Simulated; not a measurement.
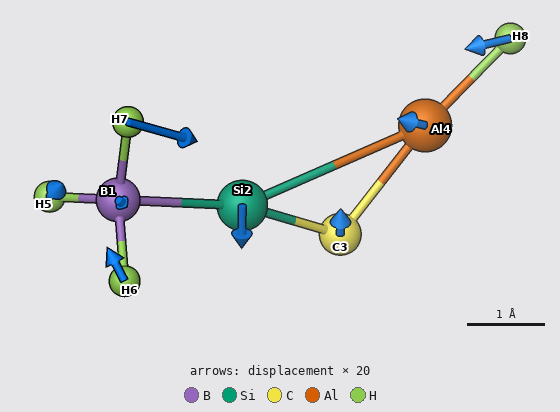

This is a relaxation of CH$_{4}$AlBSi. The starting structure is drawn; blue arrows show the displacements, 20 times their true length. The two geometries are superimposed by the best rigid fit.

The picture is a ball-and-stick view, seen at a tilt.



These are results of an electronic-structure code, RKS PBE0-D4/def2-TZVP, not measurements.

The input:
```yaml
crystal:
  periodic: [false, false, false]
  atoms:
    - {symbol: B, position_ang: [-0.563252, 2.091894, -0.525770]}
    - {symbol: Si, position_ang: [0.030274, 0.314838, 0.072970]}
    - {symbol: C, position_ang: [0.715010, -1.048872, 0.843605]}
    - {symbol: Al, position_ang: [0.121355, -2.440463, -0.138287]}
    - {symbol: H, position_ang: [-1.249965, 2.464901, 0.423981]}
    - {symbol: H, position_ang: [0.511999, 2.676383, -0.653446]}
    - {symbol: H, position_ang: [-1.176103, 1.887934, -1.569845]}
    - {symbol: H, position_ang: [-0.277311, -3.801177, -0.850458]}
basis:
  gaussian: {orbitals: def2-TZVP}
hamiltonian: {xc: pbe0, dispersion: d4}
relax: {f_tol: 0.005, max_steps: 200}
```

Command:
```bash
dft run in.yaml --threads 2 --pin off --events-out ev --progress --plain --max-ram 4352MiB
```

> Atoms of which element are displaced furthest, and by how much?

Hydrogen: up to 0.061 Å, against 0.034 Å for silicon.

> Describe the change and its energy.

H7 moves most after the best rigid fit: 0.061 Å. By element the largest moves are H 0.061 Å, Si 0.034 Å, Al 0.024 Å, C 0.022 Å, B 0.011 Å. Some distances before and after: Si2–C3 1.710 → 1.681 Å, C3–Al4 1.804 → 1.782 Å, B1–H5 1.230 → 1.210 Å, Al4–H8 1.587 → 1.570 Å. Among the angles between lasting bonds that change: B1–Si2–C3 168.2° → 170.6°. After 8 geometry steps the energy has fallen by 0.033 eV. Largest force component: 0.73 eV/Å at the start, 0.00069 eV/Å at the end. The run took 39 s on 2 threads of Arm Neoverse V1, on a shared host.
